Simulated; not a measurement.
**C: 6 runs along one coordinate**

System: C (slab, 2 atoms in the cell).
Method: DFT PBE+D3(BJ), scalar-relativistic, plane waves, PAW, PAW set soft_1, no spin polarisation.

The 6 runs differ only in the geometry, by a strain of the cell at fixed fractional positions. Against run 4, the strain is εxx = η and εyy = η.

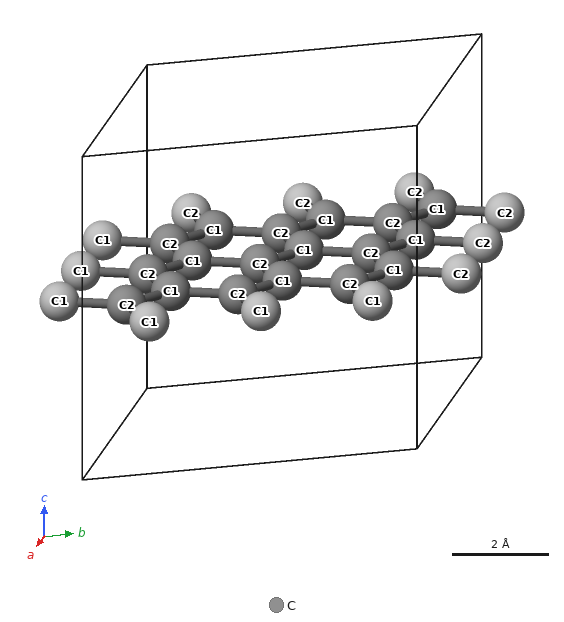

Figure 1. The structure of run 4 (ball-and-stick view of the 3 × 3 repeat of the cell, with the vacuum cut short, seen slightly off an axis; neighbours outside the cell are drawn fainter; atoms are numbered from 1 in the order of the input).

## Input of run 4
```yaml
crystal:
  lattice:
    - [2.473, 0.0, 0.0]
    - [-1.2365, 2.1416808236, 0.0]
    - [0.0, 0.0, 28.0]
  atoms:
    - { symbol: C, position: [0.3333333333, 0.6666666667, 0.5] }
    - { symbol: C, position: [0.6666666667, 0.3333333333, 0.5] }
  periodic: [true, true, false]
basis:
  ecutwfc: 420
kpoints:
  mp_grid: { grid: [21, 21, 1] }
hamiltonian:
  xc: pbe
  pseudopotentials: { kind: paw, paw: { folder: soft_1 } }
  dispersion: d3bj
scf:
  occupations: { method: gaussian, width: 0.1 }
output:
  forces: true
  stress: true
  eigenvalues: true
```

Command:
```bash
dft run input.yaml --threads 1 --pin off --max-ram 3072MiB --backend cpu --events-out ev --progress --plain --runs-dir out
```

Lattice vectors (Å) and fractional positions of run 4:
```
   2.473000    0.000000    0.000000
  -1.236500    2.141681    0.000000
   0.000000    0.000000   28.000000
C   0.333333  0.666667  0.500000
C   0.666667  0.333333  0.500000
```

Run 3 differs from it as follows:
```diff
-    - [2.473, 0.0, 0.0]
-    - [-1.2365, 2.1416808236, 0.0]
+    - [2.409, 0.0, 0.0]
+    - [-1.2045, 2.0862551977, 0.0]
```

## Results, with one run withheld

```tsv
run	strain parameter η (%)	free energy per atom, from the lowest run given (meV)
1	−10.2709	900.84
2	−7.6830	466.72
3	−2.5879	?
4	0.0000	0.00
5	5.1355	179.52
6	7.6830	362.97
```

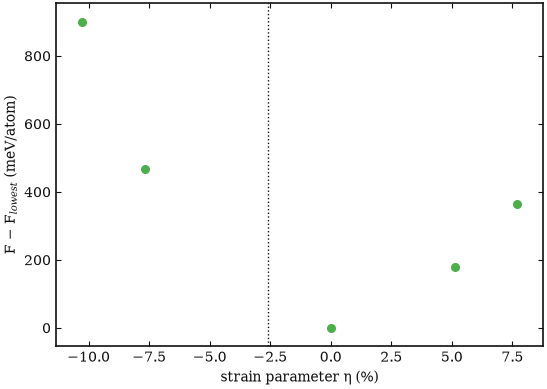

Figure 2. Free energy per atom of the runs given; the dotted line marks run 3.

What should run 3 give?

A cubic polynomial in the coordinate, fitted to the 5 runs given, misses them by at most 1.14 meV per atom. With x = η + 1.0271, it reads F = 2.5393 − 11.018 x + 7.6133 x² − 0.18423 x³ (meV per atom). At run 3 it gives 38.98 meV per atom, and the run itself gives 39.23. The fit has its minimum at η = −0.2834 %.

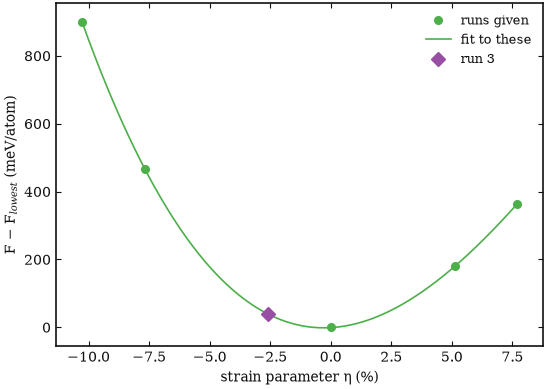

Figure 3. The fit and the withheld run.

## Output, shortened to warnings, some set-up lines, iterations and results (run 3)
```
Basis set: ecut = 420 eV, 2655 PW (Γ), exchange–correlation on 36×36×384 points (8 copies of the dense FFT grid, shifted against one another)
Symmetry: 24 space group operations
k-points: 48 of 441
Initial density: superposition of atomic densities (neutral atoms: chi_scale 0, normalization atom)
[...]
SCF iter   1: F=—  HF=-503.413069 eV  |F-HF|=—  |Δ(HF+E_count)|=         —  Δρ=4.95e-2  dr2=3.19e0  ethr=3.10e-3  ⟨swp⟩=10.0  Hψ=4287  notcnv=0
SCF iter   2: F=—  HF=-502.205631 eV  |F-HF|=—  |Δ(HF+E_count)|=    1.21e0  Δρ=1.79e-2  dr2=4.97e-1  ethr=3.10e-3  ⟨swp⟩=4.8  Hψ=1663  notcnv=0
SCF iter   3: F=—  HF=-501.983341 eV  |F-HF|=—  |Δ(HF+E_count)|=   2.22e-1  Δρ=1.08e-3  dr2=1.63e-3  ethr=3.10e-3  ⟨swp⟩=3.6  Hψ=1361  notcnv=0
SCF iter   4: F=—  HF=-501.982151 eV  |F-HF|=—  |Δ(HF+E_count)|=   1.19e-3  Δρ=9.98e-5  dr2=1.06e-5  ethr=2.04e-5  ⟨swp⟩=3.4  Hψ=1109  notcnv=0
SCF iter   5: F=—  HF=-501.982190 eV  |F-HF|=—  |Δ(HF+E_count)|=   3.97e-5  Δρ=2.14e-5  dr2=8.62e-7  ethr=1.32e-7  ⟨swp⟩=2.9  Hψ=676  notcnv=0
SCF iter   6: F=-501.982191 eV  HF=-501.982191 eV  |F-HF|=1.12e-8  |Δ(HF+E_count)|=   4.58e-7  Δρ=2.69e-6  dr2=7.89e-9  ethr=1.25e-9  ⟨swp⟩=15.1  Hψ=4192  notcnv=0
SCF 1 converged in 6 iterations: F = -501.982191 eV  dr2 = 7.89e-9
SCF converged after 6 iterations
Free energy (F): -501.982191 eV
Harris-Foulkes:  -501.982191 eV  (|F-HF|=1.12e-8)
Internal energy: -501.981679 eV  (E = F + TS)
E sigma→0 (E₀):  -501.981935 eV
Entropy (-TS):   -0.000512 eV (-0.256 meV/atom)
Fermi energy:    -4.035970 eV
--- Per-component energies (eV) ---
  E_band       = -107.646415
  E_kinetic    = 181.103003
  E_local      = -7630.837969  (includes V_loc(G=0)·N_el)
  E_nonlocal   = 47.645619
  E_hartree    = 3713.786547
  E_xc         = -94.918742
  E_vxc        = -116.940978  (∫ρ·V_xc dr)
  E_paw        = -200.630168  (= ΣΔE_a)
  E_vpaw       = -16.186837  (= ΣTr[D̂ρ^β])
  E_aug_tail   = 0.000032  (compensation charges beyond the density's cutoff)
  E_ewald      = 3482.046193
  E_disp       = -0.176193  (pairwise vdW)
  E_smearing   = -0.000512  (= −TS)
  E_closure    = -0.000000  (closes the sum)
  Σ components = -501.982191   (vs F -501.982191, Δ=0.00e0)
--- Forces (eV/Å), atoms counted from 1 ---
  atom   1  C     -0.00000000    -0.00000000     0.00000000
  atom   2  C      0.00000000     0.00000000     0.00000000
  max |Σ_I F_I| component: 7.40e-17 eV/Å
--- 2D stress c σ (N/m, compression-positive) ---
       11.141509       0.000000       0.000000
        0.000000      11.141509       0.000000
        0.000000       0.000000       0.000000
  P = ½ c Tr σ = 11.1415 N/m
  ° read free of the cell's end (the report's vacuum.weakly_bound_levels)
```

Time and hardware: 6 timed runs behind this (PBE+D3(BJ) single point; inputs of 2 atoms) needed 4.6 to 5.8 s of wall time each (median 5 s), on one thread of Arm Neoverse V1. The hosts were shared, so the times are rough. The program was a development build.
